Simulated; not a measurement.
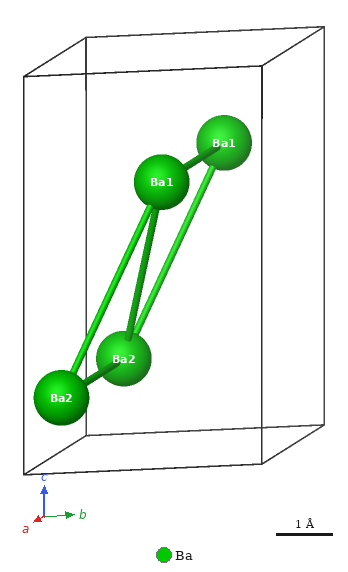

This is the input geometry for a relaxation of solid Ba (built on the hcp type). The picture is a ball-and-stick view of the cell of the calculation, repeated 2 × 1 × 1 with one cell outlined, seen slightly off an axis.

Case: volume 63.402 Å^3/atom.

Computed with an electronic-structure code, DFT r2SCAN, scalar-relativistic, plane waves, PAW.

Input
```yaml
crystal:
  lattice:
    - [4.475509745, 0.0, 0.0]
    - [-2.2377548725, 3.8759051341, 0.0]
    - [0.0, 0.0, 7.3099992501]
  atoms:
    - { symbol: Ba, position: [0.3333333333, 0.6666666667, 0.75] }
    - { symbol: Ba, position: [0.6666666667, 0.3333333333, 0.25] }
basis:
  ecutwfc: 500
  ecutrho_ratio: 4
kpoints:
  mp_grid: { grid: [12, 12, 6] }
hamiltonian:
  xc: r2scan
scf:
  occupations: { method: gaussian, width: 0.05 }
output:
  forces: true
  stress: true
  eigenvalues: true
relax:
  f_tol: 0.01
  max_steps: 40
  cell: { stress_tol: 0.1, fix: [volume] }
```

### Where does the relaxation end?

No atom moves by more than 0.005 Å relative to the cell. The drawn cell changes at constant volume: a = b 4.476 → 4.454 Å (−0.5 %), c 7.310 → 7.381 Å (+1.0 %). Some distances before and after: Ba1–Ba2 4.476 → 4.498 Å, Ba1–Ba1 4.476 → 4.454 Å. The space group stays P6_3/mmc (No. 194). The energy falls by 1.1 meV per cell of the calculation in 2 accepted moves (3 points after the start). All forces vanish by symmetry, so only the cell relaxes. The pressure goes from 0.33 to 0.34 GPa. The SCF was repeated once at an unchanged geometry on a basis and grid sized afresh for the cell, which shifted the energy by less than 0.05 meV per cell of the calculation at most.

History of the run:

```csv
step,"E − E(0), meV/atom","pressure, GPa",note
0,0.00,0.33,
1,-0.26,0.34,
2,-0.54,0.34,
3,-0.54,0.34,"same geometry, new basis"
```

Final geometry:

```
Ba
1.0
     4.45387    0.00000    0.00000
    -2.22694    3.85717    0.00000
     0.00000    0.00000    7.38119
Ba
2
Direct
  0.33333 0.66667 0.75000
  0.66667 0.33333 0.25000
```

After the run, drawn alike:

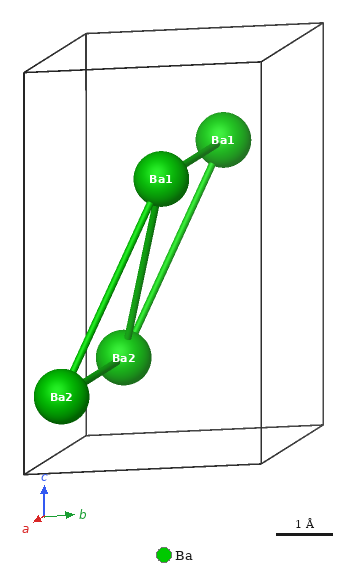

Cost: the r2SCAN fixed-volume relaxation behind this (2 atoms in its input) took 14 s on 2 threads (processor not recorded). The program was a development build.
